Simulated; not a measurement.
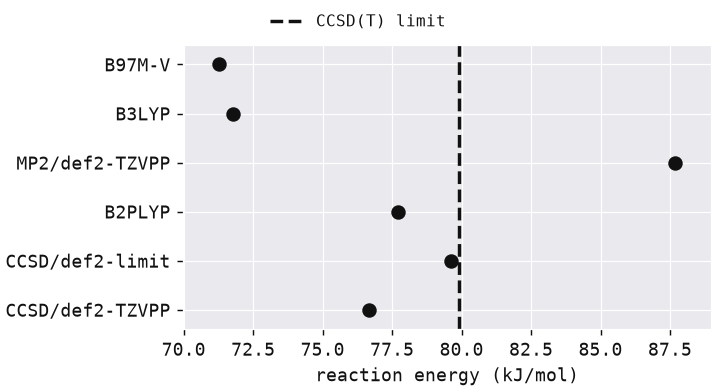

Electronic reaction energy of Si₂H₅SeOF (F[SiH]([SeH])O[SiH3]) + SiH₄ ([SiH4]) → Si₃H₇OF (F[SiH]([SiH3])O[SiH3]) + H₂Se ([SeH2]) (SMILES in brackets) at several levels (functionals in def2-TZVPP unless a basis is named), isolated molecules at PBE0-D4 triple-zeta geometries, minima by their frequencies, no zero-point or thermal terms. The line is frozen-core CCSD(T) at the basis limit (MP2 extrapolated from triple and quadruple zeta, plus CCSD(T) less MP2 in a smaller set). B2PLYP holds a correlation term that converges slowly with the basis, so part of the distance to the limit is basis error. No dispersion term is added to B3LYP and B2PLYP. The distance of MP2/def2-TZVPP and CCSD/def2-TZVPP to the limit includes basis error.

Q: What do zero-point energy and temperature add?

A: Zero-point change −3.1 kJ/mol; at 298.15 K and 1 bar the CCSD(T) limit plus thermal terms gives an enthalpy of reaction of 78.1 and a free energy of 72.0 kJ/mol (harmonic PBE0-D4 modes, ideal gas).

Q: Give the values.

A:
| level | kJ/mol | less CCSD(T) limit |
| --- | --- | --- |
| B97M-V | 71.3 | −8.6 |
| B3LYP | 71.8 | −8.1 |
| MP2/def2-TZVPP | 87.7 | 7.7 |
| B2PLYP | 77.7 | −2.2 |
| CCSD/def2-limit | 79.6 | −0.3 |
| CCSD/def2-TZVPP | 76.7 | −3.2 |
| CCSD(T) limit | 79.9 | 0.0 |

Note: no scalar relativity up to krypton; outer-core shells are correlated without core-valence functions, which makes the correlated values less sure; one conformer of each flexible molecule.
